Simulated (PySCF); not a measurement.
**triplet CBr2F2: levels of theory compared**

Aim: a comparison of 6 runs (UB3LYP/cc-pVDZ, UBHLYP/cc-pVDZ, UBLYP/cc-pVDZ, UM06-L/cc-pVDZ, UPBE0/cc-pVDZ, USVWN5/cc-pVDZ) of triplet CBr2F2. Input form: a Python script.

Program for the calculation: PySCF 2.14.0.

1 further run of the same task is left out (set aside as unsound or not needed).

## (1) The system as given

The species is CBr2F2 (5 atoms), meant as a triplet with charge 0. As SMILES of the parent species, `FC(F)(Br)Br`. The coordinates come from a PBE0-D4/def2-TZVP relaxation. That shape belongs to the parent species and isn't relaxed for this state.

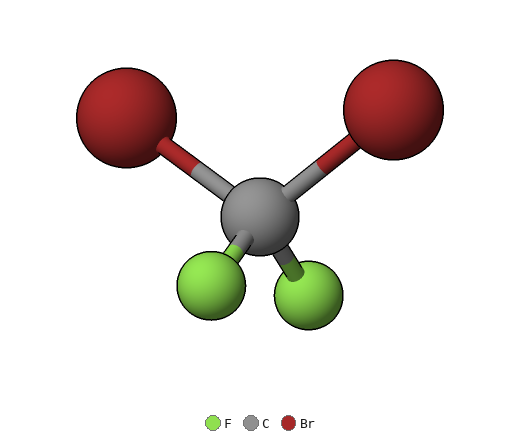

Viewed from a chosen angle; fluorine green, carbon grey, bromine red.

## (2) A single-point energy at UB3LYP/cc-pVDZ (run 1)

File geometry.xyz:

```xyz
5
CBr2F2
F     -0.970400    -0.113400     0.986300
C      0.004800    -0.087600     0.090900
F      0.914800    -0.981400     0.446600
Br    -0.709300    -0.561200    -1.642100
Br     0.810000     1.669900     0.077000
```

File run.py:

```python
from pyscf import gto, dft

mol = gto.M(
    atom='geometry.xyz',
    basis='cc-pvdz',
    max_memory=1860,
    spin=2,
    verbose=3,
)

mf = dft.UKS(mol)
mf.xc = 'b3lyp'
mf.conv_tol = 1e-10
mf.grids.level = 5
mf.kernel()
if not mf.converged:
    mf = mf.newton().run(mf.mo_coeff, mf.mo_occ)

e_tot = mf.e_tot
print('Final energy', e_tot)
```

Started as:

```
$ OMP_NUM_THREADS=1 python run.py
```

The program printed:

```text
WARN: HOMO -0.0625956705466346 >= LUMO -0.307605063313759

WARN: HOMO -0.175262519328113 >= LUMO -0.266408008467333

WARN: HOMO -0.117286891759657 >= LUMO -0.244648297233596

WARN: HOMO -0.126680091251093 >= LUMO -0.246401290564998

WARN: HOMO -0.124391438414551 >= LUMO -0.245633317078392

WARN: HOMO -0.124722517325805 >= LUMO -0.245044222259606

WARN: HOMO -0.124883146460613 >= LUMO -0.245160652180574

WARN: HOMO -0.124930096593051 >= LUMO -0.245147070293472

WARN: HOMO -0.124949745287033 >= LUMO -0.245136856147966

WARN: HOMO -0.124952041779238 >= LUMO -0.245138207992299

WARN: HOMO -0.124954660762858 >= LUMO -0.24514049494574

WARN: HOMO -0.124955160958896 >= LUMO -0.245138916986138

WARN: HOMO -0.124955456124644 >= LUMO -0.24513901437971

WARN: HOMO -0.124955375933998 >= LUMO -0.245139080265775

converged SCF energy = -5385.91111419945  <S^2> = 2.0042739  2S+1 = 3.0028479
Final energy -5385.9111141994545
```

It took 55 s on 1 thread of Arm Neoverse V1, shared host; peak memory 0.55 GiB.

## (3) The energy at UBHLYP/cc-pVDZ (run 2)

File job.py:

```python
from pyscf import gto, dft

mol = gto.Mole()
mol.atom = '''
F     -0.970400    -0.113400     0.986300
C      0.004800    -0.087600     0.090900
F      0.914800    -0.981400     0.446600
Br    -0.709300    -0.561200    -1.642100
Br     0.810000     1.669900     0.077000
'''
mol.max_memory = 1860
mol.basis = 'cc-pvdz'
mol.verbose = 4
mol.spin = 2
mol.build()

myscf = dft.UKS(mol, xc='bhandhlyp')
myscf.grids.level = 5
myscf.conv_tol = 1e-10
myscf.kernel()
if not myscf.converged:
    myscf = myscf.newton().run(myscf.mo_coeff, myscf.mo_occ)

energy = myscf.e_tot
print('Final energy', energy)
```

Started as:

```
$ OMP_NUM_THREADS=1 python job.py
```

The program printed:

```text
PySCF version 2.14.0

[INPUT] num. atoms = 5
[INPUT] num. electrons = 94
[INPUT] charge = 0
[INPUT] spin (= nelec alpha-beta = 2S) = 2
[INPUT] symmetry False subgroup None
[INPUT] Mole.unit = angstrom
[INPUT] Symbol           X                Y                Z      unit          X                Y                Z       unit  Magmom
[INPUT]  1 F     -0.970400000000  -0.113400000000   0.986300000000 AA   -1.833790231278  -0.214294942526   1.863836876659 Bohr   0.0
[INPUT]  2 C      0.004800000000  -0.087600000000   0.090900000000 AA    0.009070685398  -0.165540008512   0.171776104723 Bohr   0.0
[INPUT]  3 F      0.914800000000  -0.981400000000   0.446600000000 AA    1.728721458752  -1.854577218648   0.843951687231 Bohr   0.0
[INPUT]  4 Br    -0.709300000000  -0.561200000000  -1.642100000000 AA   -1.340382740154  -1.060514301106  -3.103119269148 Bohr   0.0
[INPUT]  5 Br     0.810000000000   1.669900000000   0.077000000000 AA    1.530678160898   3.155653655411   0.145508911592 Bohr   0.0

[... 41 lines left out ...]
[... the frontier-level lines of each cycle are left out ...]
[... 11 lines left out ...]
[... 11 lines left out ...]
[... 11 lines left out ...]
[... 11 lines left out ...]
[... 11 lines left out ...]
[... 11 lines left out ...]
[... 11 lines left out ...]
[... 11 lines left out ...]
[... 5 lines left out ...]

cycle= 18 E= -5385.73259312944  delta_E= -8.04e-10  |g|= 4.54e-06  |ddm|= 0.00026


cycle= 19 E= -5385.73259313169  delta_E= -2.25e-09  |g|= 2.34e-06  |ddm|= 0.00102


cycle= 20 E= -5385.73259313243  delta_E= -7.38e-10  |g|= 1.23e-06  |ddm|= 0.000724


cycle= 21 E= -5385.73259313251  delta_E= -8.19e-11  |g|= 6.27e-07  |ddm|= 0.000439


Extra cycle  E= -5385.7325931325  delta_E= 1.09e-11  |g|= 7.59e-07  |ddm|= 2.78e-06
converged SCF energy = -5385.7325931325  <S^2> = 2.0104397  2S+1 = 3.0069518
Final energy -5385.7325931324995
```

It took 83 s on 1 thread of Arm Neoverse V1, shared host; peak memory 0.55 GiB.

Runs 3 to 4 aren't shown in full; the table further down has their settings and results.

## (4) A single-point energy at UPBE0/cc-pVDZ (run 5)

File job.py:

```python
from pyscf import gto, dft

molecule = gto.M(
    atom='''
F     -1.833790    -0.214295     1.863837
C      0.009071    -0.165540     0.171776
F      1.728721    -1.854577     0.843952
Br    -1.340383    -1.060514    -3.103119
Br     1.530678     3.155654     0.145509
''',
    unit='bohr',
    basis='cc-pvdz',
    max_memory=1860,
    spin=2,
    verbose=3,
)

mf = dft.UKS(molecule)
mf.xc = 'pbe0'
mf.conv_tol = 1e-10
mf.grids.level = 5
mf.kernel()
if not mf.converged:
    mf = mf.newton().run(mf.mo_coeff, mf.mo_occ)

energy = mf.e_tot
print('E(%s) = %.9f' % ('PBE0', energy))
```

Started as:

```
$ OMP_NUM_THREADS=1 python job.py
```

The program printed:

```text
WARN: HOMO -0.0593411847932908 >= LUMO -0.315653306291425

WARN: HOMO -0.187518858677644 >= LUMO -0.264444111120802

WARN: HOMO -0.128874839843853 >= LUMO -0.242085948463465

WARN: HOMO -0.136158575480335 >= LUMO -0.241757644808877

WARN: HOMO -0.134544020011777 >= LUMO -0.241226296992252

WARN: HOMO -0.135125195471645 >= LUMO -0.240816808120904

WARN: HOMO -0.135268025898582 >= LUMO -0.240877159129226

WARN: HOMO -0.135311335889192 >= LUMO -0.240842119770945

WARN: HOMO -0.135318985107439 >= LUMO -0.240842352503072

WARN: HOMO -0.135327531981883 >= LUMO -0.240849784398066

WARN: HOMO -0.135326032692701 >= LUMO -0.240846377507077

WARN: HOMO -0.135328379509525 >= LUMO -0.240846017103158

WARN: HOMO -0.13532808779471 >= LUMO -0.240845738337033

WARN: HOMO -0.135328391019449 >= LUMO -0.240845699902307

converged SCF energy = -5385.03624834287  <S^2> = 2.0057118  2S+1 = 3.0038055
E(PBE0) = -5385.036248343
```

It took 54 s on 1 thread of Arm Neoverse V1, shared host; peak memory 0.55 GiB.

## (5) A single-point energy at USVWN5/cc-pVDZ (run 6)

File input.py:

```python
from pyscf import gto, dft

mol = gto.M(
    atom='''
F     -1.833790    -0.214295     1.863837
C      0.009071    -0.165540     0.171776
F      1.728721    -1.854577     0.843952
Br    -1.340383    -1.060514    -3.103119
Br     1.530678     3.155654     0.145509
''',
    basis='cc-pvdz',
    spin=2,
    max_memory=1860,
    unit='bohr',
    charge=0,
    verbose=4,
)

mf = dft.UKS(mol, xc='svwn')
mf.conv_tol = 1e-10
mf.grids.level = 5
mf.kernel()
if not mf.converged:
    mf = mf.newton().run(mf.mo_coeff, mf.mo_occ)

e_final = mf.e_tot
print('Final energy', e_final)
```

Started as:

```
$ OMP_NUM_THREADS=1 python input.py
```

The program printed:

```text
PySCF version 2.14.0

[INPUT] num. atoms = 5
[INPUT] num. electrons = 94
[INPUT] charge = 0
[INPUT] spin (= nelec alpha-beta = 2S) = 2
[INPUT] symmetry False subgroup None
[INPUT] Mole.unit = bohr
[INPUT] Symbol           X                Y                Z      unit          X                Y                Z       unit  Magmom
[INPUT]  1 F     -0.970399877613  -0.113400030414   0.986300065270 AA   -1.833790000000  -0.214295000000   1.863837000000 Bohr   0.0
[INPUT]  2 C      0.004800166480  -0.087599995496   0.090899944583 AA    0.009071000000  -0.165540000000   0.171776000000 Bohr   0.0
[INPUT]  3 F      0.914799757239  -0.981399884296   0.446600165510 AA    1.728721000000  -1.854577000000   0.843952000000 Bohr   0.0
[INPUT]  4 Br    -0.709300137505  -0.561199840662  -1.642099857573 AA   -1.340383000000  -1.060514000000  -3.103119000000 Bohr   0.0
[INPUT]  5 Br     0.809999914857   1.669900182349   0.077000046784 AA    1.530678000000   3.155654000000   0.145509000000 Bohr   0.0

[... 43 lines left out ...]
[... the frontier-level lines of each cycle are left out ...]
[... 5 lines left out ...]
[... 5 lines left out ...]
[... 5 lines left out ...]
[... 5 lines left out ...]
[... 5 lines left out ...]
[... 5 lines left out ...]
[... 5 lines left out ...]
[... 5 lines left out ...]
[... 5 lines left out ...]
[... 5 lines left out ...]

cycle= 11 E= -5377.18452109393  delta_E= 1.33e-09  |g|= 7.33e-05  |ddm|= 0.000629


cycle= 12 E= -5377.18452109818  delta_E= -4.25e-09  |g|= 1.38e-05  |ddm|= 0.000484


cycle= 13 E= -5377.18452109833  delta_E= -1.53e-10  |g|= 3.24e-06  |ddm|= 8.13e-05


cycle= 14 E= -5377.18452109832  delta_E= 1.36e-11  |g|= 9.71e-07  |ddm|= 1.4e-05


Extra cycle  E= -5377.18452109833  delta_E= -1.82e-11  |g|= 2.2e-06  |ddm|= 1.8e-05
converged SCF energy = -5377.18452109833  <S^2> = 2.0011964  2S+1 = 3.0007975
Final energy -5377.184521098334
```

Wall time 31 s (1 thread of Arm Neoverse V1, shared host); peak memory 0.33 GiB.

## (6) All runs side by side

```tsv
run	level	energy (Eh)	dipole moment (D)	HOMO energy (eV)	⟨S²⟩	wall time
1	UB3LYP/cc-pVDZ	-5385.911114	0.27	-3.40	2.004	55 s
2	UBHLYP/cc-pVDZ	-5385.732593	0.40	-4.78	2.010	83 s
3	UBLYP/cc-pVDZ	-5385.890774	0.14	-2.22	2.002	55 s
4	UM06-L/cc-pVDZ	-5385.639650	0.26	-2.69	2.005	100 s
5	UPBE0/cc-pVDZ	-5385.036248	0.26	-3.68	2.006	54 s
6	USVWN5/cc-pVDZ	-5377.184521	0.16	-2.44	2.001	31 s
```

## (7) What came out

```
                                 quantity           value
                      run 6: total energy  -5377.18452 Eh
                     run 6: dipole moment          0.16 D
run 6: HOMO energy (highest over α and β)        -2.44 eV
                              run 6: ⟨S²⟩           2.001
```

In words: The dipole moment (its size) runs from 0.14 D (UBLYP/cc-pVDZ) to 0.40 D (UBHLYP/cc-pVDZ). Totals of different functionals can't be ranked against each other. All runs together took 6.3 min, the longest 100 s.
